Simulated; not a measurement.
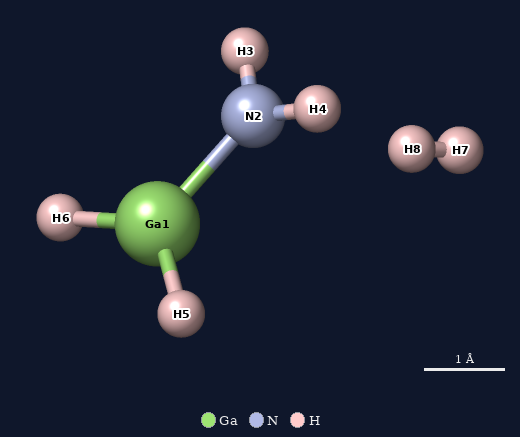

*The starting structure (ball-and-stick view, seen at a tilt; atoms are numbered from 1 in the order of the input). Sticks mark near contacts.*

Bond lengths as drawn: Ga–H 1.56 Å, Ga–N 1.82 Å, H–H 0.76 Å and H–N 1.01 Å.

Run report: GaNH₆, nudged elastic band

The run: nudged elastic band of GaNH₆. Method and program: RKS PBE0/def2-SVP.

One setting was made poor on purpose. It belongs to a series of runs on one base structure; here: band between the two ends. Figures and captions count atoms from 1; the log counts them from 0 in places.

**The input**
```yaml
crystal:
  periodic: [false, false, false]
  atoms:
    - { symbol: Ga, position_ang: [0.102649, -0.822618, 0.057217] }
    - { symbol: "N", position_ang: [0.003188, -0.058867, 1.701207] }
    - { symbol: H, position_ang: [-0.852065, 0.029707, 2.237296] }
    - { symbol: H, position_ang: [0.80757, 0.238192, 2.241035] }
    - { symbol: H, position_ang: [1.526555, -0.937335, -0.576878] }
    - { symbol: H, position_ang: [-1.246219, -1.284193, -0.583274] }
    - { symbol: H, position_ang: [-0.427049, 3.361923, 1.759309] }
    - { symbol: H, position_ang: [-0.331928, 2.611688, 1.659389] }
basis:
  gaussian: { orbitals: def2-SVP }
hamiltonian:
  xc: pbe0
neb:
  order_check: false
  images: 5
  f_tol: 0.03
  max_iterations: 60
  initial_path: linear
  final_atoms:
    - { symbol: Ga, position_ang: [-0.04179233, 0.37716744, -0.06753782] }
    - { symbol: "N", position_ang: [-0.06138958, 0.40404841, 2.09448815] }
    - { symbol: H, position_ang: [-0.79971146, -0.19312332, 2.46534608] }
    - { symbol: H, position_ang: [0.82516079, 0.07640497, 2.47653197] }
    - { symbol: H, position_ang: [1.39405607, -0.25385486, -0.28602564] }
    - { symbol: H, position_ang: [-1.30258726, -0.55056861, -0.30695637] }
    - { symbol: H, position_ang: [-0.21070893, 1.93035666, -0.32562947] }
    - { symbol: H, position_ang: [-0.22032629, 1.34806629, 2.44508411] }
```

Hardware: 2 threads of Arm Neoverse V1, 24 GiB of memory available, shared host.

Launch command:
```bash
dft run input.yaml --threads 2 --pin off --max-ram 3072MiB --backend cpu --events-out ev --progress --plain --runs-dir out
```

**What the program printed**
```
Engine: dft, aarch64-unknown-linux-gnu
Functional definition: PBE0
  parameter a = 0.25
  parameter kappa = 0.804
  parameter beta = 0.06672455060314922
  exchange = (1 - a)*pbe_x(kappa = kappa, mu = beta*pi^2/3) + a*exact_x
  correlation = pbe_c(beta = beta)
826 factors; integrals over basis functions are off by at most 2.9e-4 eV
mean field evaluation 1: about -53942.4211 eV, gradient 5.5e1 eV
mean field evaluation 2: about -53921.3614 eV, gradient 1.0e2 eV
mean field evaluation 4: about -53948.4009 eV, gradient 3.8e0 eV
mean field evaluation 8: about -53948.4226 eV, gradient 1.6e-2 eV
mean field -53948.42259912 eV, -1982.5679629635 hartree, gradient 2.1e-5 eV, S^2 0.000000; 0 other end points of the search recorded, 0 dependent functions left out
the calculation of the forces begins
reference -53948.42262845 eV, -1982.5679640412 hartree; 22, 22 occupied and 54, 54 virtual orbitals, 826 factors
826 factors; integrals over basis functions are off by at most 1.5e-3 eV
mean field evaluation 16: about -53943.6257 eV, gradient 5.4e1 eV
mean field -53949.21723836 eV, -1982.5971654169 hartree, gradient 3.8e-5 eV, S^2 0.000000; 0 other end points of the search recorded, 0 dependent functions left out
[... from here on the field's lines of each further geometry are left out, up to the last ...]
NEB iter   1: max|band force component| = 5.714e0 eV/Å  barrier→ = 3.7297 eV  barrier← = 4.5244 eV  Δτ_max = 0.2000 Å  (172 SCF iters)
NEB iter   2: max|band force component| = 3.150e0 eV/Å  barrier→ = 2.4485 eV  barrier← = 3.2432 eV  Δτ_max = 0.2000 Å  (141 SCF iters)
NEB iter   3: max|band force component| = 3.075e0 eV/Å  barrier→ = 1.7907 eV  barrier← = 2.5853 eV  Δτ_max = 0.1020 Å  (132 SCF iters)
NEB iter   4: max|band force component| = 2.934e0 eV/Å  barrier→ = 1.3617 eV  barrier← = 2.1564 eV  Δτ_max = 0.2000 Å  (126 SCF iters)
NEB iter   5: max|band force component| = 1.580e0 eV/Å  barrier→ = 0.9365 eV  barrier← = 1.7312 eV  Δτ_max = 0.1022 Å  (132 SCF iters)
NEB iter   6: max|band force component| = 7.059e-1 eV/Å  barrier→ = 1.0109 eV  barrier← = 1.8056 eV  Δτ_max = 0.2000 Å  (122 SCF iters)
NEB iter   7: max|band force component| = 2.119e0 eV/Å  barrier→ = 1.0046 eV  barrier← = 1.7992 eV  Δτ_max = 0.1022 Å  (129 SCF iters)
NEB iter   8: max|band force component| = 8.975e-1 eV/Å  barrier→ = 0.8690 eV  barrier← = 1.6637 eV  Δτ_max = 0.1115 Å  (128 SCF iters)
NEB iter   9: max|band force component| = 6.590e-1 eV/Å  barrier→ = 0.7543 eV  barrier← = 1.5490 eV  CI = image 4  Δτ_max = 0.1916 Å  (128 SCF iters)
NEB iter  10: max|band force component| = 6.104e-1 eV/Å  barrier→ = 0.8559 eV  barrier← = 1.6505 eV  CI = image 4  Δτ_max = 0.0899 Å  (128 SCF iters)
NEB iter  11: max|band force component| = 3.976e-1 eV/Å  barrier→ = 0.8300 eV  barrier← = 1.6246 eV  CI = image 4  Δτ_max = 0.0337 Å  (119 SCF iters)
NEB iter  12: max|band force component| = 8.044e-2 eV/Å  barrier→ = 0.8320 eV  barrier← = 1.6266 eV  CI = image 4  Δτ_max = 0.0127 Å  (115 SCF iters)
NEB iter  13: max|band force component| = 4.401e-2 eV/Å  barrier→ = 0.8319 eV  barrier← = 1.6266 eV  CI = image 4  Δτ_max = 0.0062 Å  (106 SCF iters)
the calculation of the forces begins
reference -53948.94849391 eV, -1982.5872892406 hartree; 22, 22 occupied and 54, 54 virtual orbitals, 826 factors
826 factors; integrals over basis functions are off by at most 8.4e-4 eV
mean field evaluation 544: about -53942.3886 eV, gradient 5.2e1 eV
mean field -53947.59075861 eV, -1982.5373933887 hartree, gradient 5.8e-5 eV, S^2 0.000000; 1 other end points of the search recorded, 0 dependent functions left out
the calculation of the forces begins
reference -53947.59078691 eV, -1982.5373944286 hartree; 22, 22 occupied and 54, 54 virtual orbitals, 826 factors
NEB iter  14: max|band force component| = 2.140e-2 eV/Å  barrier→ = 0.8318 eV  barrier← = 1.6265 eV  CI = image 4  Δτ_max = 0.0000 Å  (220 SCF iters)
```

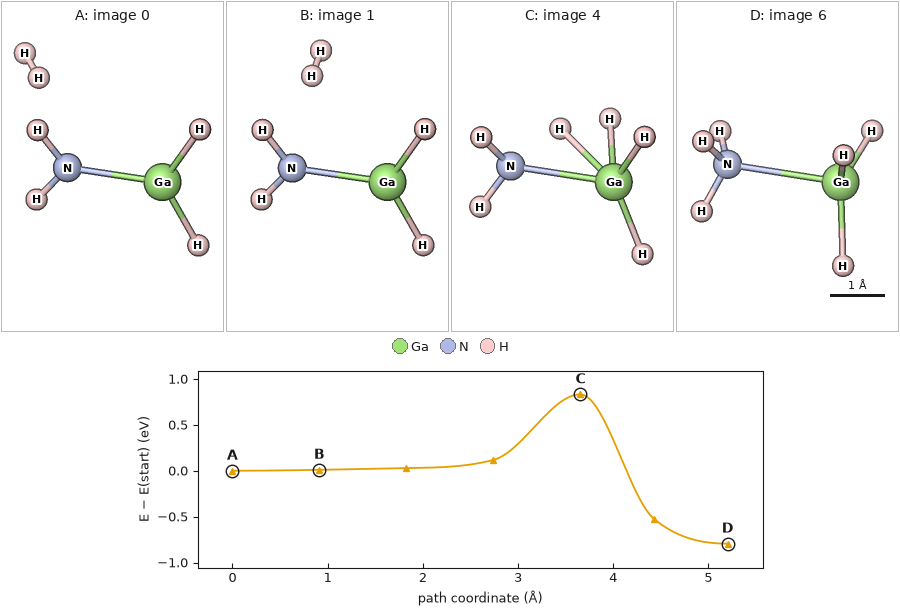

*Images of the last band (counted from 0; ball-and-stick, seen at a tilt) above the energy along the path; the line is a cubic interpolation that uses the forces.*

The highest image is number 4, 0.832 eV above the start and 1.626 eV above the end (the climbing image); the end lies 0.795 eV below the start. The path is 5.20 Å long. The band converged in 14 iterations.

```
Total energy: -53947.59078691 eV, -1982.5373944286 hartree
Atom 0 at    -0.034860     0.285220     0.101632 Å, force    -0.002303     0.003284     0.005214 eV/Å
Atom 1 at    -0.004205    -0.004315     2.051255 Å, force    -0.003721     0.014395    -0.019991 eV/Å
Atom 2 at    -0.782847    -0.482897     2.498176 Å, force     0.006201    -0.004110     0.009202 eV/Å
Atom 3 at     0.865639    -0.270077     2.507034 Å, force    -0.002683    -0.006646     0.005397 eV/Å
Atom 4 at     1.382218     0.306857    -0.556248 Å, force    -0.001717     0.000331     0.002284 eV/Å
Atom 5 at    -1.410170    -0.050145    -0.560083 Å, force     0.003365     0.000989     0.000296 eV/Å
Atom 6 at    -0.254834     1.987651     0.852228 Å, force     0.000438    -0.000267    -0.006244 eV/Å
Atom 7 at    -0.178239     1.366203     1.601308 Å, force     0.000421    -0.007975     0.003843 eV/Å
Dipole moment:     0.029595    -0.235230     0.331343 e Å
this run last wrote the band of iteration 14 to [file]
```

**The last band as extended XYZ (Å, eV, eV/Å)**
```
8
Properties=species:S:1:pos:R:3:forces:R:3 image=0 energy=-53948.42260
Ga    0.1026   -0.8226    0.0572    0.0002  -0.0003   0.0006
N     0.0032   -0.0589    1.7012   -0.0002   0.0003   0.0003
H    -0.8521    0.0297    2.2373   -0.0004   0.0004  -0.0007
H     0.8076    0.2382    2.2410    0.0005  -0.0002  -0.0006
H     1.5266   -0.9373   -0.5769    0.0002  -0.0001  -0.0002
H    -1.2462   -1.2842   -0.5833   -0.0002  -0.0006  -0.0002
H    -0.4270    3.3619    1.7593    0.0000   0.0010   0.0008
H    -0.3319    2.6117    1.6594   -0.0002  -0.0005  -0.0001
8
Properties=species:S:1:pos:R:3:forces:R:3 image=1 energy=-53948.41257
Ga    0.0669   -0.5296    0.0280    0.0006  -0.0045  -0.0027
N     0.0303   -0.2717    1.8241   -0.0005   0.0031  -0.0002
H    -0.8070   -0.3295    2.3918   -0.0008   0.0047  -0.0036
H     0.8528   -0.1175    2.3952   -0.0003   0.0047  -0.0036
H     1.4663   -0.4432   -0.6625    0.0010  -0.0072  -0.0021
H    -1.3064   -0.7974   -0.6683    0.0008  -0.0072  -0.0021
H    -0.4072    3.1880    1.5371   -0.0006   0.0044   0.0101
H    -0.3129    2.4394    1.6500   -0.0003   0.0019   0.0041
8
Properties=species:S:1:pos:R:3:forces:R:3 image=2 energy=-53948.39425
Ga    0.0322   -0.2559    0.0948    0.0010  -0.0062  -0.0016
N     0.0551   -0.4648    1.8968   -0.0002  -0.0015  -0.0017
H    -0.7658   -0.6527    2.4598    0.0005  -0.0007  -0.0016
H     0.8939   -0.4363    2.4641    0.0000  -0.0008  -0.0019
H     1.4078    0.0101   -0.5985    0.0008  -0.0075  -0.0020
H    -1.3623   -0.3513   -0.6049    0.0011  -0.0072  -0.0021
H    -0.3806    2.9768    1.2089   -0.0018   0.0138   0.0078
H    -0.2977    2.3127    1.5743   -0.0013   0.0100   0.0031
8
Properties=species:S:1:pos:R:3:forces:R:3 image=3 energy=-53948.30421
Ga    0.0013   -0.0041    0.1759    0.0144  -0.1105   0.0173
N     0.0498   -0.4164    1.9503    0.0142  -0.1405  -0.0141
H    -0.7689   -0.6341    2.5048    0.0034  -0.0424   0.0027
H     0.8919   -0.4198    2.5123    0.0104  -0.0411   0.0000
H     1.3649    0.3146   -0.5213   -0.0041  -0.0109   0.0171
H    -1.3963   -0.0429   -0.5257    0.0073  -0.0087   0.0157
H    -0.3133    2.4390    0.9274   -0.0205   0.1572   0.0149
H    -0.2466    1.9023    1.4717   -0.0250   0.1968  -0.0537
8
Properties=species:S:1:pos:R:3:forces:R:3 image=4 energy=-53947.59076
Ga   -0.0349    0.2852    0.1016   -0.0023   0.0033   0.0052
N    -0.0042   -0.0043    2.0513   -0.0037   0.0144  -0.0200
H    -0.7828   -0.4829    2.4982    0.0062  -0.0041   0.0092
H     0.8656   -0.2701    2.5070   -0.0027  -0.0066   0.0054
H     1.3822    0.3069   -0.5562   -0.0017   0.0003   0.0023
H    -1.4102   -0.0501   -0.5601    0.0034   0.0010   0.0003
H    -0.2548    1.9877    0.8522    0.0004  -0.0003  -0.0062
H    -0.1782    1.3662    1.6013    0.0004  -0.0080   0.0038
8
Properties=species:S:1:pos:R:3:forces:R:3 image=5 energy=-53948.94847
Ga   -0.0705    0.5776   -0.0290   -0.0412   0.3186  -0.1554
N    -0.0104    0.0335    2.0369   -0.0101   0.0819   0.0007
H    -0.7856   -0.4819    2.4498   -0.0048   0.0505  -0.0281
H     0.8648   -0.2701    2.4600   -0.0070   0.0492  -0.0300
H     1.3709    0.2602   -0.5734   -0.0092  -0.1126  -0.0143
H    -1.3836   -0.0903   -0.5813    0.0382  -0.1059  -0.0154
H    -0.2619    2.0638    0.5737   -0.0087   0.0856  -0.3915
H    -0.1409    1.0456    2.1585    0.0428  -0.3674   0.6341
8
Properties=species:S:1:pos:R:3:forces:R:3 image=6 energy=-53949.21724
Ga   -0.0864    0.7256   -0.0168   -0.0004   0.0057  -0.0242
N    -0.0206    0.0856    2.0475   -0.0007   0.0046   0.0187
H    -0.7451   -0.6041    2.2444    0.0028  -0.0029  -0.0023
H     0.8796   -0.3349    2.2759   -0.0005  -0.0004  -0.0016
H     1.3383    0.2068   -0.4738   -0.0048  -0.0028   0.0016
H    -1.3578   -0.0959   -0.4819    0.0041   0.0001   0.0026
H    -0.2618    2.2811    0.2225    0.0013  -0.0011   0.0026
H    -0.1634    0.8742    2.6775   -0.0018  -0.0032   0.0026
```

**Results in brief**

```csv
quantity,value
outcome,converged
"highest image above the start",0.832 eV
"highest image above the end",1.627 eV
wall time,97 s (CPU time 3 min)
peak memory,0.14 GiB
```

A deliberately poor setting: straight start. Whether the highest image is a saddle point, and of what order, was not checked.
